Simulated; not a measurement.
# Calculations on CH$_{8}$GeSi

Part 1: Relaxation

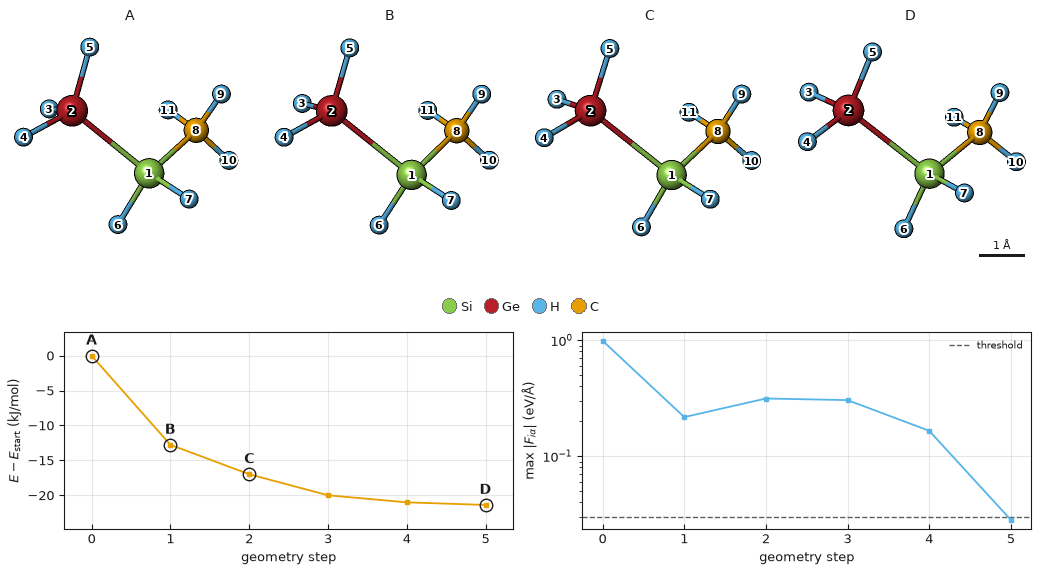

Frames of a relaxation of CH$_{8}$GeSi, marked on the history of the run. Style: ball-and-stick. Shown at a tilt.

The run was meant to prepare an end point of a later path (reaction) calculation, from a guessed geometry; whether the relaxed structure still is that end point isn't judged here.

Computed with an electronic-structure code, RKS B3LYP-D4/def2-SVP.

Input
```yaml
crystal:
  periodic: [false, false, false]
  atoms:
    - { symbol: Si, position_ang: [0.070998, 0.399765, 0.810245] }
    - { symbol: Ge, position_ang: [0.498218, 1.082465, -1.364024] }
    - { symbol: H, position_ang: [-0.945328, 0.762334, -1.711025] }
    - { symbol: H, position_ang: [0.780509, 2.576522, -1.619258] }
    - { symbol: H, position_ang: [1.459739, 0.210966, -2.200864] }
    - { symbol: H, position_ang: [-1.098668, 1.227619, 1.243211] }
    - { symbol: H, position_ang: [1.164607, 0.601629, 1.812111] }
    - { symbol: C, position_ang: [-0.409804, -1.431065, 0.763124] }
    - { symbol: H, position_ang: [0.461152, -2.053414, 0.499678] }
    - { symbol: H, position_ang: [-0.780825, -1.757468, 1.747762] }
    - { symbol: H, position_ang: [-1.200598, -1.619352, 0.018941] }
basis:
  gaussian: { orbitals: def2-SVP }
hamiltonian:
  xc: b3lyp
  dispersion: d4
relax:
  f_tol: 0.03
  max_steps: 50
```

Command:
```bash
dft run input.yaml --threads 2 --pin off --max-ram 3072MiB --backend cpu --events-out ev --progress --plain --runs-dir out
```

Describe the path.

H3 moves most after the best rigid fit: 0.60 Å. Largest moves by element: H 0.60 Å, Ge 0.11 Å, C 0.10 Å, Si 0.08 Å. Among the contacts that change: Si1–Ge2 2.319 → 2.395 Å, Ge2–H3 1.519 → 1.546 Å. Bond angles that change, for instance: Si1–Ge2–H3 88.7° → 110.6°, Ge2–Si1–H7 117.0° → 108.8°, Si1–Ge2–H5 117.2° → 110.9°. After 5 geometry steps the energy has fallen by 21.4 kJ/mol. The largest force component goes from 0.99 to 0.028 eV/Å. From step 0 to 1: H3 moves most (0.20 Å), energy −12.8 kJ/mol. From step 1 to 2: H3 moves most (0.15 Å), energy −4.21 kJ/mol. From step 2 to 5: H3 moves most (0.26 Å), energy −4.40 kJ/mol.

Part 2: Relaxation

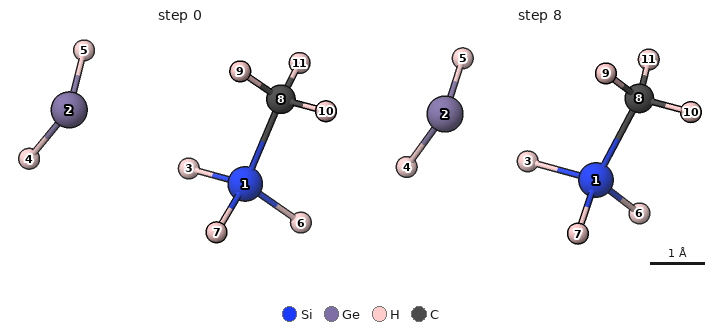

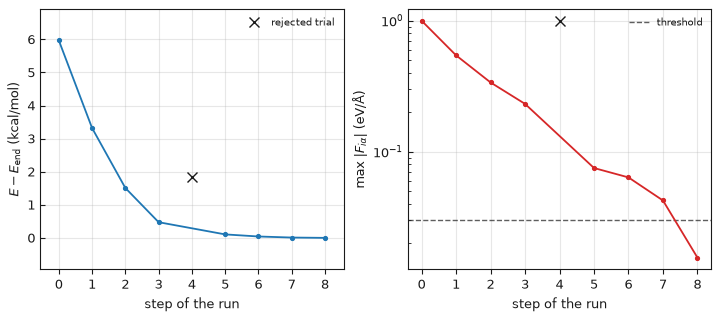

First and last geometry of a relaxation of CH8GeSi, with the history of the run. The picture is a ball-and-stick view, seen at a tilt.

The run was meant to prepare an end point of a later path (reaction) calculation, from a guessed geometry; whether the relaxed structure still is that end point isn't judged here.

Theory: RKS B3LYP-D4/def2-SVP. Set-up: no spin polarisation; force threshold 0.03 eV/Å; at most 50 steps.

Read the history and describe the run.

Answer. It converged. H3 moves most after the best rigid fit: 0.51 Å. Largest moves by element: H 0.51 Å, Ge 0.34 Å, Si 0.21 Å, C 0.06 Å. Near-neighbour distances that change, for instance: Ge2–H3 2.802 → 1.974 Å, Si1–Ge2 3.611 → 3.106 Å, Si1–H3 1.452 → 1.530 Å, Si1–C8 1.884 → 1.873 Å. Bond angles that change, for instance: H3–Si1–H6 105.9° → 101.9°. Over 7 accepted moves (8 points after the start) the energy falls by 5.97 kcal/mol. Largest force component: 1 eV/Å at the start, 0.016 eV/Å at the end. The line search rejected the trial step at point 4 of the run, counted from 0.

Limits of the set-up: the start holds two separate molecules, 2.8 Å apart at their closest, whose relative position is a soft coordinate.

Part 3: Path

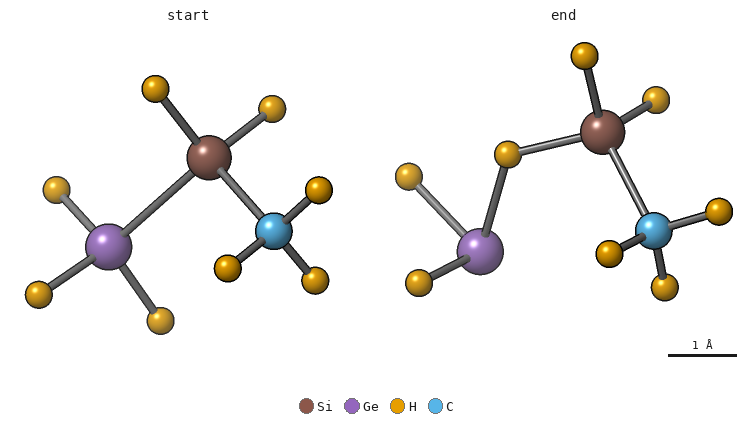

The two relaxed end points of a path for CH₈GeSi. A ball-and-stick model, seen from a free direction.

All numbers below come from RKS B3LYP-D4/def2-SVP.

Run with 7 movable images; climbing image; force threshold 0.05 eV/Å; iteration limit 60.

Start:
```xyz
11

Si    0.0053    0.3655    0.8217
Ge    0.4024    1.0996   -1.4228
H    -0.8680    0.9189   -2.2859
H     0.8087    2.5882   -1.4890
H     1.5288    0.2712   -2.0830
H    -1.1098    1.1753    1.4019
H     1.2305    0.6250    1.6376
C    -0.4323   -1.4749    0.8504
H     0.3993   -2.0790    0.4548
H    -0.6418   -1.8119    1.8789
H    -1.3231   -1.6779    0.2354
```

End:
```xyz
11

Si   -0.3073    0.4412    0.8747
Ge    1.4165    0.7713   -1.6883
H    -0.1298    1.0856   -0.5016
H     1.1193    2.3160   -1.9801
H     0.2301    0.2941   -2.6546
H    -1.6178    1.0042    1.3107
H     0.7781    0.9471    1.7537
C    -0.3606   -1.4264    0.7395
H     0.6031   -1.8251    0.3880
H    -0.5848   -1.8694    1.7237
H    -1.1467   -1.7386    0.0341
```

### Predict the minimum-energy path and its barrier.

The highest point, image 6, lies 1.64 eV above the start and 0.29 eV above the end; the end is at +1.35 eV relative to the start. Forming: Si1–H3 (3.27 → 1.80 at the top → 1.53 Å). The band converged in 12 iterations. The largest component of the band force went from 9.4 to 0.038 eV/Å. The climbing image converged on the top of the path. Its vibrational analysis gives one imaginary mode (449i cm⁻¹), as a transition state must have.

Energies of the converged images:

```csv
image,path (Å),E (eV)
0,0.00,0.000
1,0.47,0.005
2,0.94,0.035
3,1.40,0.175
4,1.87,0.587
5,2.34,1.282
6,2.81,1.641
7,3.40,1.409
8,4.00,1.350
```

The geometry at the top of the path:

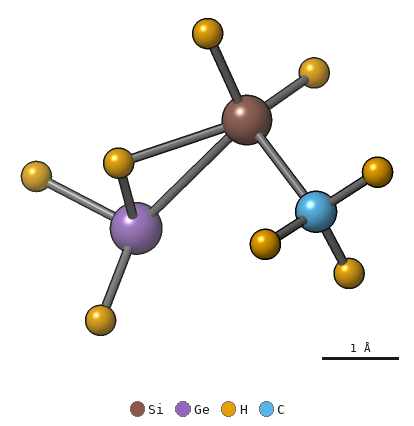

Cost: 6.1 min on 2 threads of Arm Neoverse N1 (shared host), peak memory 0.26 GiB.
